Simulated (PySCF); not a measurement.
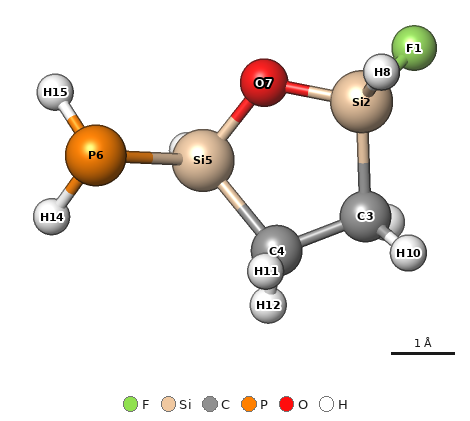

Figure 1. The structure as given in the input (ball-and-stick view, seen on its broad side; atoms are numbered from 1 in the order of the input).

## C₂H₈FOPSi₂: excited-state calculation

- system: C₂H₈FOPSi₂
- method: TDDFT BHandHLYP/aug-cc-pVDZ, vertical, gas phase, core orbitals frozen in the response (PySCF 2.14.0)

The geometry comes from this level: GFN2-xTB. It belongs to a series of runs on one base structure; here: BHandHLYP/aug-cc-pVDZ; 25 states.

## Input
```
{"job": {"kind": "uv", "xc": "BHandHLYP", "basis": "aug-cc-pVDZ", "nstates": 25, "ntriplets": 0, "tda": false}, "charge": 0, "multiplicity": 1}
F     -2.268831    -1.216330     1.923444
Si    -1.315426    -0.020528     1.432512
C     -1.662539     0.412514    -0.381044
C     -0.307716     0.552933    -1.089242
Si     0.913040    -0.602606    -0.176111
P      2.893321     0.362837     0.155806
O      0.175512    -0.647930     1.290293
H     -1.298536     0.989289     2.463365
H     -2.217604    -0.415576    -0.828574
H     -2.268072     1.305952    -0.528005
H      0.045253     1.582610    -0.992296
H     -0.401744     0.355342    -2.156204
H      0.872175    -1.982610    -0.672901
H      3.341669     0.106125    -1.127625
H      3.495084    -0.774032     0.664669
```

The first line tells a small driver script what to run in PySCF; the rest is the geometry in Å.

Run as:
```bash
OMP_NUM_THREADS=1 python <driver script> task.json out
```

## Log
```
coarse grid: 14176 points
cycle   1  E = -1176.3395916029  dE =  9.690e-01  |g| = 8.346e-01  |ddm| = 9.633e+00
cycle   2  E = -1176.2934064237  dE =  4.619e-02  |g| = 1.002e+00  |ddm| = 3.036e+00
cycle   3  E = -1176.4752263202  dE = -1.818e-01  |g| = 7.774e-02  |ddm| = 1.521e+00
cycle   4  E = -1176.4762497551  dE = -1.023e-03  |g| = 4.429e-02  |ddm| = 2.651e-01
cycle   5  E = -1176.4766715785  dE = -4.218e-04  |g| = 6.911e-03  |ddm| = 8.814e-02
cycle   6  E = -1176.4766809573  dE = -9.379e-06  |g| = 1.915e-03  |ddm| = 1.891e-02
final grid: 123984 points
cycle   7  E = -1176.4858548004  dE = -1.060e-05  |g| = 1.721e-03  |ddm| = 9.470e-02
cycle   8  E = -1176.4858550907  dE = -2.903e-07  |g| = 1.515e-03  |ddm| = 1.021e-02
cycle   9  E = -1176.4858555752  dE = -4.845e-07  |g| = 2.117e-04  |ddm| = 3.002e-03
cycle  10  E = -1176.4858555835  dE = -8.316e-09  |g| = 9.078e-05  |ddm| = 7.226e-04
cycle  11  E = -1176.4858555856  dE = -2.095e-09  |g| = 2.564e-05  |ddm| = 2.477e-04
cycle  12  E = -1176.4858555858  dE = -1.569e-10  |g| = 6.533e-06  |ddm| = 6.407e-05
```

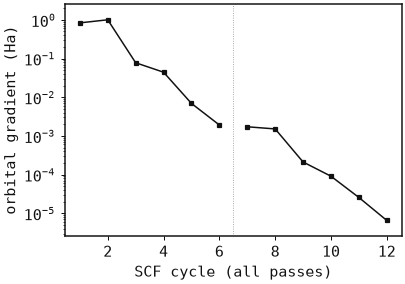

Figure 2. Convergence of the self-consistent field: orbital gradient against the SCF cycle. The dotted line marks the change from a coarse to the final integration grid. The first 6 cycles use a coarse grid, the final grid takes over at cycle 7, and the field converges after 12 cycles in all.

```
converged SCF energy = -1176.4858555858

Static polarisability (au): isotropic 96.469, principal 85.639 89.776 113.992

Singlet excitations
state   eV       nm        f      main configurations
  1   6.5811    188.4   0.05225   H->L 0.40, H->L+1 0.25, H->L+7 0.13
  2   6.7735    183.0   0.02650   H->L 0.26, H->L+7 0.25, H->L+3 0.10
  3   7.0948    174.8   0.29698   H->L+1 0.29, H->L+4 0.28
  4   7.3023    169.8   0.01642   H->L+5 0.29, H->L+3 0.28, H->L+7 0.09
  5   7.4897    165.5   0.00388   H-1->L 0.62, H-1->L+1 0.11
  6   7.5841    163.5   0.07187   H->L+2 0.29, H-1->L+1 0.18, H->L+6 0.08
  7   7.6273    162.6   0.06959   H->L+2 0.24, H-1->L 0.17, H-1->L+1 0.15
  8   7.7832    159.3   0.01819   H->L+4 0.25, H->L+11 0.21, H->L 0.12
  9   7.9818    155.3   0.01068   H->L+8 0.48, H->L+3 0.11, H->L+12 0.11
 10   8.0022    154.9   0.00797   H-1->L+4 0.32, H-1->L+1 0.32
 11   8.0740    153.6   0.01008   H-2->L 0.24, H->L+3 0.13, H->L+4 0.10
 12   8.1399    152.3   0.00898   H-2->L 0.18, H->L+3 0.14, H->L+6 0.11
 13   8.1963    151.3   0.00072   H->L+6 0.22, H->L+7 0.19, H->L+5 0.10
 14   8.2214    150.8   0.00415   H-1->L+2 0.15, H-2->L+1 0.13, H-1->L+3 0.10
 15   8.2744    149.8   0.01026   H-1->L+2 0.40, H-1->L+3 0.27
 16   8.2996    149.4   0.05590   H->L+10 0.17, H->L+12 0.12, H->L+9 0.10
 17   8.3560    148.4   0.02568   H-3->L 0.29, H-1->L+2 0.10
 18   8.4328    147.0   0.03620   H-1->L+5 0.14, H->L+5 0.12, H->L+9 0.09
 19   8.4826    146.2   0.03137   H->L+9 0.11, H->L+10 0.10, H-2->L 0.10
 20   8.5271    145.4   0.01522   H-1->L+6 0.25, H-1->L+5 0.15, H->L+11 0.09
 21   8.5551    144.9   0.04711   H-1->L+5 0.12, H-3->L 0.11, H->L+10 0.11
 22   8.6017    144.1   0.00748   H-1->L+6 0.17, H->L+9 0.14, H->L+11 0.12
 23   8.6429    143.5   0.03214   H->L+9 0.26, H-1->L+7 0.14
 24   8.7127    142.3   0.04603   H-2->L+1 0.14, H-3->L+1 0.13, H-3->L 0.10
 25   8.7648    141.5   0.06404   H-2->L+3 0.14, H-1->L+7 0.13
```

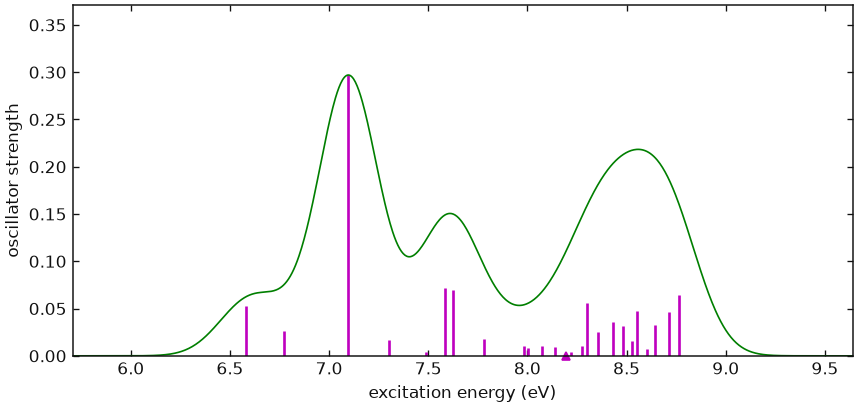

Figure 3. Computed excitations as sticks (degenerate states added up, dark ones marked on the axis), with a Gaussian envelope of 0.35 eV full width at half maximum, scaled to the tallest. Of the 25 states the lowest lies at 6.58 eV (f = 0.052); the strongest line is at 7.09 eV, or 175 nm (f = 0.297).

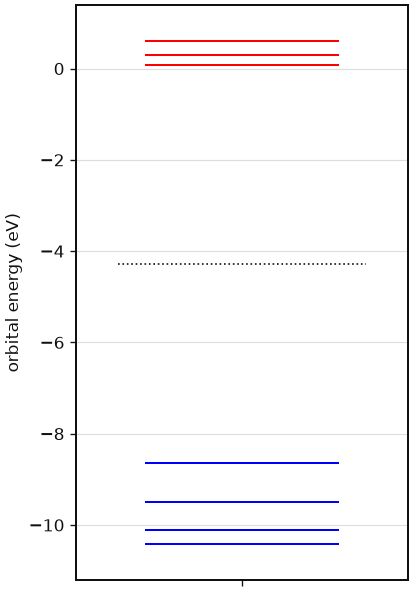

Figure 4. Orbital energies near the frontier; the dotted line parts filled from empty levels, and levels within 0.02 eV of each other stand side by side. Highest filled −8.64 eV, lowest empty 0.08 eV, 8.72 eV apart.

## Key numbers

- outcome: converged
- total energy: −1176.485856 hartree
- HOMO: −8.64 eV
- LUMO: 0.08 eV
- dipole moment: 2.58 D
- mean polarisability: 96.47 a.u.
- lowest excitation: 6.58 eV
- hardware: 1 CPU thread, shared host
- wall time: 55 s
- peak memory: 1 GiB

Settings chosen away from the usual ones: BHandHLYP/aug-cc-pVDZ; 25 states.
